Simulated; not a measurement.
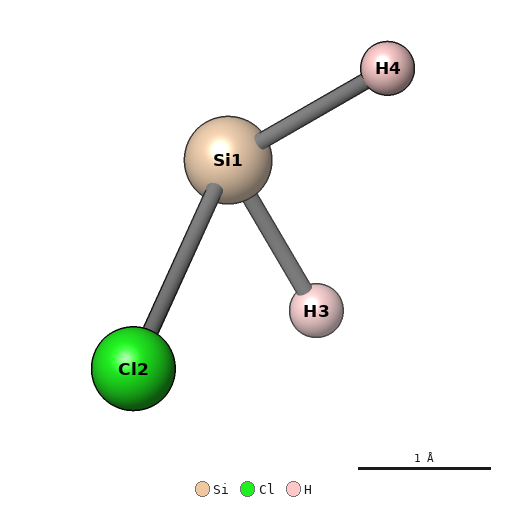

(Drawn from a calculation with the program.)

Orthographic view. Depth is shown by fading: the farther an atom, the more it takes the colour of the background. Charge −1, singlet. Geometry: atoms displaced at random (about 0.13 Å) from a stationary point of GFN2-xTB.

Write a MOL file (V2000) with the atoms in numerical order, bonds sorted by atom number with the orders drawn, and coordinates in the frame of the picture: x right, y up, z towards the viewer, origin at the mean position.

```
ClH2Si
                    3D

  4  3  0  0  0  0  0  0  0  0999 V2000
   -0.2900    0.5100   -0.4600 Si  0  0  0  0  0  3  0  0  0  0  0  0
   -1.0100   -1.0800    1.1600 Cl  0  0  0  0  0  0  0  0  0  0  0  0
    0.3800   -0.6300   -1.1100 H   0  0  0  0  0  0  0  0  0  0  0  0
    0.9200    1.2000    0.4100 H   0  0  0  0  0  0  0  0  0  0  0  0
  1  2  1  0
  1  3  1  0
  1  4  1  0
M  CHG  1   1  -1
M  END
```

Time and hardware: the CCSD(T)/def2-TZVPPD run behind this (4 atoms in its input) needed 11 s of wall time on 4 threads (processor not recorded). The program was a development build.
